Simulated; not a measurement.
# CH7BFNO: the cost of one run

All numbers below are computed with an electronic-structure code (RHF/6-31G*).

## (1) The structure to begin with

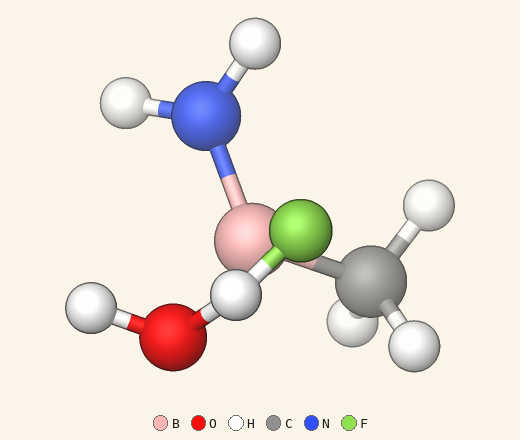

Start, viewed from a chosen angle; boron pink, oxygen red, hydrogen white, carbon grey, nitrogen blue, fluorine green.

As a file:

```xyz
12

B     0.0000    0.0000    0.0000
O     0.0000    0.0000    1.7600
H    -0.9095   -0.2814    2.0971
C     1.3856    0.0000   -0.8000
H     1.7152   -1.0462   -0.9702
H     1.2491    0.5080   -1.7774
H     2.1552    0.5381   -0.2082
N    -1.3423    0.0000   -0.7750
H    -2.0112   -0.8164   -0.6764
H    -1.5914    0.8164   -1.4036
F     0.0726    1.5356    0.5108
H     0.0505    1.0680    1.4702
```

## (2) A restrained relaxation towards end A

Springs on the bonds that form and break draw the guess towards this end; the thresholds are loose.

File input.yaml:

```yaml
crystal:
  periodic: [false, false, false]
  atoms:
    - { symbol: B, position_ang: [0.0, 0.0, 0.0] }
    - { symbol: O, position_ang: [0.0, 0.0, 1.76] }
    - { symbol: H, position_ang: [-0.9095, -0.2814, 2.0971] }
    - { symbol: C, position_ang: [1.3856, 0.0, -0.8] }
    - { symbol: H, position_ang: [1.7152, -1.0462, -0.9702] }
    - { symbol: H, position_ang: [1.2491, 0.508, -1.7774] }
    - { symbol: H, position_ang: [2.1552, 0.5381, -0.2082] }
    - { symbol: "N", position_ang: [-1.3423, 0.0, -0.775] }
    - { symbol: H, position_ang: [-2.0112, -0.8164, -0.6764] }
    - { symbol: H, position_ang: [-1.5914, 0.8164, -1.4036] }
    - { symbol: F, position_ang: [0.0726, 1.5356, 0.5108] }
    - { symbol: H, position_ang: [0.0505, 1.068, 1.4702] }
basis:
  gaussian: { orbitals: "6-31G*" }
hamiltonian:
  xc: hf
relax:
  f_tol: 0.15
  max_steps: 25
  restrain:
    - { distance: [0, 10], at: 2.52, k: 30.0 }
    - { distance: [11, 1], at: 2.21, k: 30.0 }
    - { distance: [0, 1], at: 1.41, k: 30.0 }
    - { distance: [11, 10], at: 0.92, k: 30.0 }
```

On the command line:

```
$ dft run input.yaml --threads 1 --pin off --max-ram 2048MiB --backend cpu --events-out ev --progress --plain --runs-dir out
```

**Question.** How long does this run take on 1 thread of Arm Neoverse V1, shared host, and how much memory does it need?

About 37 s, with a peak of 0.16 GiB.
